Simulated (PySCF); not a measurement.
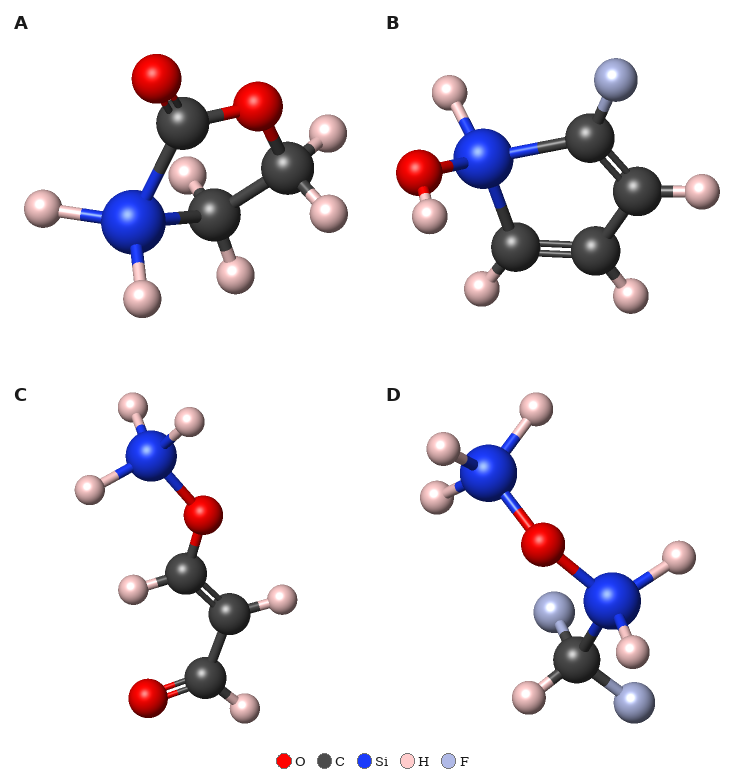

Source: calculation with PySCF.

```xyz
12
charge 0, multiplicity 1
O    -2.8222    0.4073   -0.9768
C    -2.4669   -0.6963   -0.6263
C    -1.1402   -1.0260   -0.1006
C    -0.2196   -0.0512    0.0203
O     1.0043   -0.2514    0.5003
Si    2.2969    0.8391    0.4876
H    -3.1710   -1.5645   -0.6923
H    -0.9073   -2.0539    0.1868
H    -0.4884    0.9730   -0.2799
H     3.1136    0.5213    1.6854
H     1.7485    2.2254    0.5447
H     3.0893    0.6482   -0.7589
```

**Which picture belongs to the input above?**

C. The file holds C3H6O2Si, `O=C/C=C/O[SiH3]`.

Run times: 4 timed runs behind this (inputs of 12 atoms) took 58 s to 2.4 min of wall time each, on one thread of Arm Neoverse V1. The hosts were shared with other jobs.
